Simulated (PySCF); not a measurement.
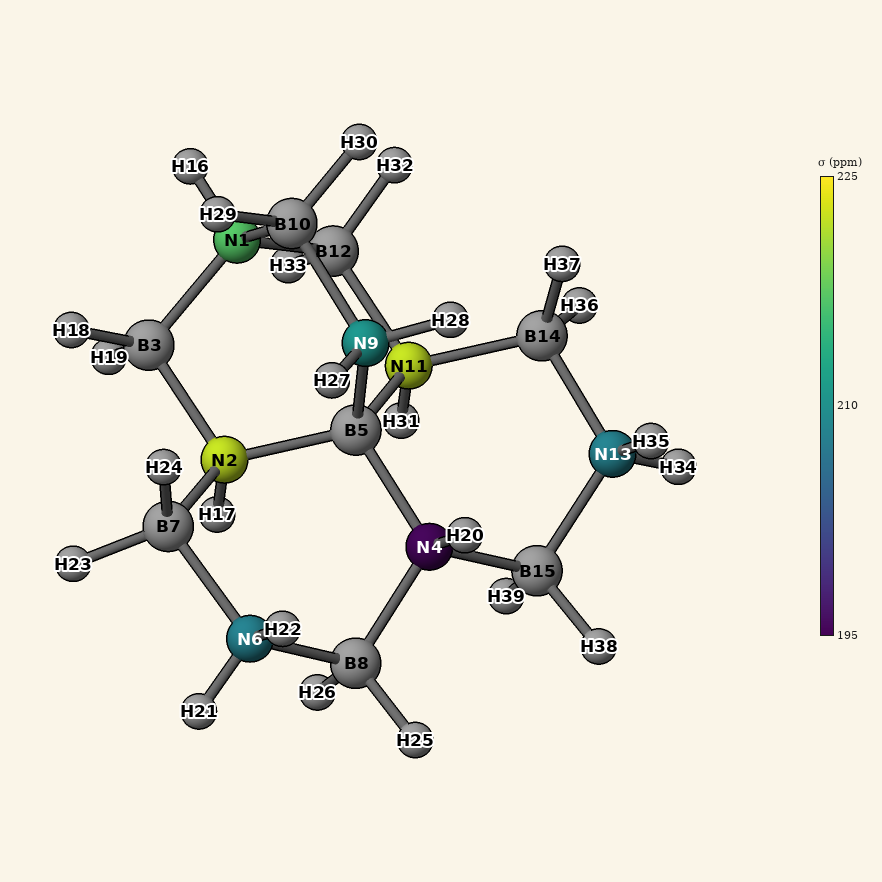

Atoms are coloured by their isotropic NMR shieldings (N only, the others grey). State: charge −1, singlet. Computed geometry: GFN2-xTB optimisation. No frequency run is at hand to confirm it as a minimum. Level of theory: GIAO KT3/pcSseg-1 NMR shielding, non-relativistic, gas phase (PySCF 2.14.0).

List the isotropic NMR shieldings of the N atoms.

```csv
atom,σ (ppm)
N1,217.1
N2,222.3
N4,195.5
N6,208.1
N9,210.5
N11,222.3
N13,208.1
```

The geometry is semi-empirical. Around B such bond lengths and angles can be off by a tenth of an ångström or more and by several degrees, and values that hang on the shape move with them.

The KT3/pcSseg-1 NMR shielding run behind this (39 atoms in its input) needed 79 s of wall time on one thread of Arm Neoverse N1, with a peak memory of 0.64 GiB. The host was shared with other jobs, which can slow a run.
